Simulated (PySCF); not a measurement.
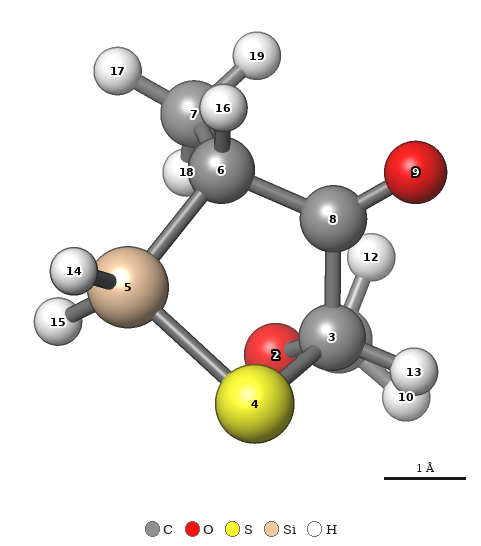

Figure 1. The input geometry (ball-and-stick view, seen at a tilt; atoms are numbered from 1 in the order of the input).

# NMR shielding calculation of C₅H₁₀O₂SSi

C₅H₁₀O₂SSi, computed with GIAO OLYP/pcSseg-1 NMR shielding, non-relativistic, IEF-PCM cyclohexane (PySCF 2.14.0).

The geometry comes from this level: GFN2-xTB. Figures and captions count atoms from 1; the log counts them from 0 in places.

### Input
```
{"job": {"xc": "OLYP", "basis": "pcSseg-1", "solvent": "cyclohexane", "kind": "nmr", "pop": false}, "charge": 0, "multiplicity": 1}
C      2.118071     1.097943    -0.309608
O      1.255677     0.075736    -0.757659
C      1.103158    -0.978298     0.152907
S      0.474701    -2.387743    -0.798455
Si    -1.334620    -1.259212    -1.125995
C     -1.310549    -0.348386     0.549170
C     -1.444255     1.175954     0.454204
C      0.011895    -0.714425     1.183001
O      0.197079    -0.844119     2.364194
H      3.128939     0.710148    -0.146995
H      2.137028     1.846057    -1.099688
H      1.756613     1.549779     0.620493
H      2.049311    -1.259357     0.629927
H     -2.410143    -2.233685    -1.221205
H     -1.195496    -0.369955    -2.270318
H     -2.094364    -0.706737     1.223540
H     -2.442597     1.434461     0.109188
H     -0.722280     1.589467    -0.244622
H     -1.287973     1.631626     1.431315
```

The first line tells a small driver script what to run in PySCF; the rest is the geometry in Å.

Hardware: 1 CPU thread, shared host.

Launched with:
```bash
OMP_NUM_THREADS=1 python <driver script> task.json out
```

### The program's output
```
coarse grid: 17056 points
cycle   1  E = -1034.2073076518  dE =  1.103e+00  |g| = 1.007e+00  |ddm| = 4.095e+00
cycle   2  E = -1033.1761306815  dE =  1.031e+00  |g| = 2.400e+00  |ddm| = 3.829e+00
cycle   3  E = -1034.3678041890  dE = -1.192e+00  |g| = 4.279e-01  |ddm| = 3.262e+00
cycle   4  E = -1034.4053888740  dE = -3.758e-02  |g| = 1.734e-01  |ddm| = 5.721e-01
cycle   5  E = -1034.4103402876  dE = -4.951e-03  |g| = 7.346e-02  |ddm| = 2.006e-01
cycle   6  E = -1034.4114226559  dE = -1.082e-03  |g| = 1.811e-02  |ddm| = 8.586e-02
cycle   7  E = -1034.4114916633  dE = -6.901e-05  |g| = 5.467e-03  |ddm| = 2.011e-02
cycle   8  E = -1034.4114983603  dE = -6.697e-06  |g| = 1.472e-03  |ddm| = 6.921e-03
final grid: 155848 points
cycle   9  E = -1034.4973793167  dE = -3.416e-06  |g| = 3.389e-02  |ddm| = 6.617e-02
cycle  10  E = -1034.4962575300  dE =  1.122e-03  |g| = 8.327e-02  |ddm| = 8.838e-02
cycle  11  E = -1034.4975664755  dE = -1.309e-03  |g| = 1.150e-02  |ddm| = 6.825e-02
cycle  12  E = -1034.4975918498  dE = -2.537e-05  |g| = 2.296e-03  |ddm| = 1.047e-02
cycle  13  E = -1034.4975926147  dE = -7.649e-07  |g| = 8.207e-04  |ddm| = 2.659e-03
cycle  14  E = -1034.4975927692  dE = -1.544e-07  |g| = 1.066e-04  |ddm| = 1.003e-03
cycle  15  E = -1034.4975927711  dE = -1.947e-09  |g| = 5.873e-05  |ddm| = 1.997e-04
cycle  16  E = -1034.4975927720  dE = -9.302e-10  |g| = 1.072e-05  |ddm| = 8.472e-05
```

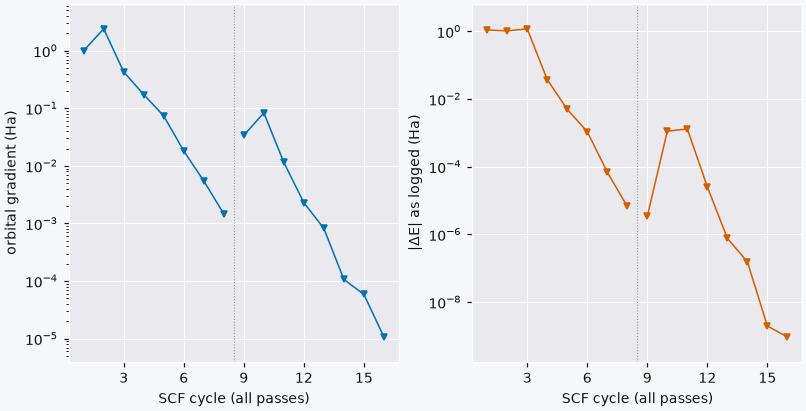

Figure 2. Convergence of the self-consistent field: orbital gradient and size of the energy change against the SCF cycle. The dotted line marks the change from a coarse to the final integration grid. The first 8 cycles use a coarse grid, the final grid takes over at cycle 9, and the field converges after 16 cycles in all.

```
converged SCF energy = -1034.4975927720

GIAO shielding tensors (ppm)
atom      isotropic    diamagn.    paramagn.     s11        s22        s33       span
  0 C      123.613     244.366    -120.752     90.107     99.650    181.083     90.976
  1 O      258.952     399.588    -140.636    226.046    252.307    298.502     72.457
  2 C       90.788     252.156    -161.368     67.048     83.900    121.415     54.368
  3 S      591.863    1058.399    -466.536    372.596    607.248    795.745    423.148
  4 Si     367.438     879.447    -512.009    331.850    368.077    402.386     70.536
  5 C      154.833     255.617    -100.784    136.926    156.692    170.881     33.955
  6 C      162.272     245.469     -83.197    148.407    155.409    183.001     34.594
  7 C      -19.681     251.492    -271.173    -96.875    -33.560     71.392    168.267
  8 O     -257.795     400.153    -657.948   -753.272   -326.466    306.352   1059.624
  9 H       28.107      28.543      -0.436     24.103     25.624     34.595     10.492
 10 H       27.920      29.219      -1.299     24.069     25.140     34.551     10.482
 11 H       28.220      30.930      -2.710     23.847     26.825     33.987     10.139
 12 H       27.387      32.719      -5.332     23.837     27.098     31.227      7.390
 13 H       26.853      28.265      -1.412     23.702     24.059     32.796      9.094
 14 H       26.782      29.123      -2.341     23.818     24.800     31.728      7.909
 15 H       29.923      31.308      -1.385     26.106     28.197     35.466      9.360
 16 H       30.248      28.956       1.293     26.066     27.468     37.211     11.145
 17 H       30.166      31.608      -1.441     25.365     31.049     34.085      8.720
 18 H       30.055      29.982       0.073     26.361     27.599     36.206      9.845
```

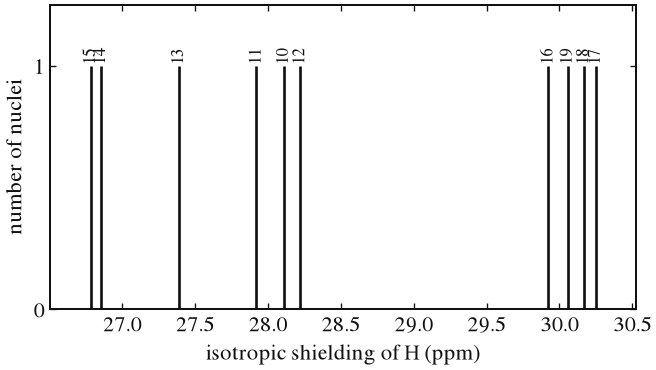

Figure 3. Isotropic shieldings of the hydrogen nuclei in this fixed geometry, labelled by atom number; shielding grows to the right, so chemical shift grows to the left. The least shielded is H15 (26.8 ppm), the most shielded H17 (30.2 ppm).

### Key numbers

```csv
quantity,value
outcome,converged
total energy,−1034.497593 hartree
HOMO,−5.37 eV
LUMO,−1.84 eV
dipole moment,3.04 D
"isotropic shielding, C",−19.7 to 162.3 ppm
"isotropic shielding, O",−257.8 to 259.0 ppm
"isotropic shielding, S",591.9 ppm
"isotropic shielding, Si",367.4 ppm
"isotropic shielding, H",26.8 to 30.2 ppm
wall time,29 s
peak memory,1.1 GiB
```

Hardware: one thread of AMD EPYC 7B13. The machine was shared with other jobs.
